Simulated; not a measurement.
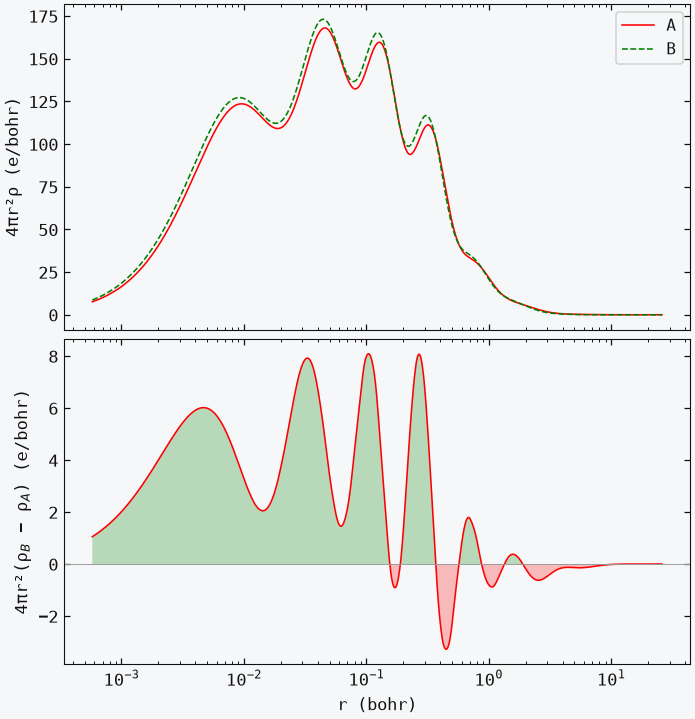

Two nuclei with the same 87 electrons, [Rn] 7s1 (high spin), were computed: Ac²⁺; Fr. Computed with the in-house radial solver: scalar-relativistic Kohn-Sham, LDA (Slater exchange, Perdew-Wang correlation), spin-polarised, spherical densities, finite nucleus.

The plot shows both radial densities and the radial density of run B less that of run A; on the logarithmic r axis, areas aren't charges.

Assign A and B and describe the change of the density.

Answer. A is Fr; B is Ac²⁺. B holds 2.1 electrons more than A where the difference is positive (most at r = 0.10 bohr) and 2.1 electrons fewer where it is negative (most at r = 0.45 bohr), with no net change. The larger nuclear charge draws every shell in.

Time and hardware: of two timed runs behind this, the shorter took 6.3 s of wall time and the longer 7.8 s, on one thread (processor not recorded).
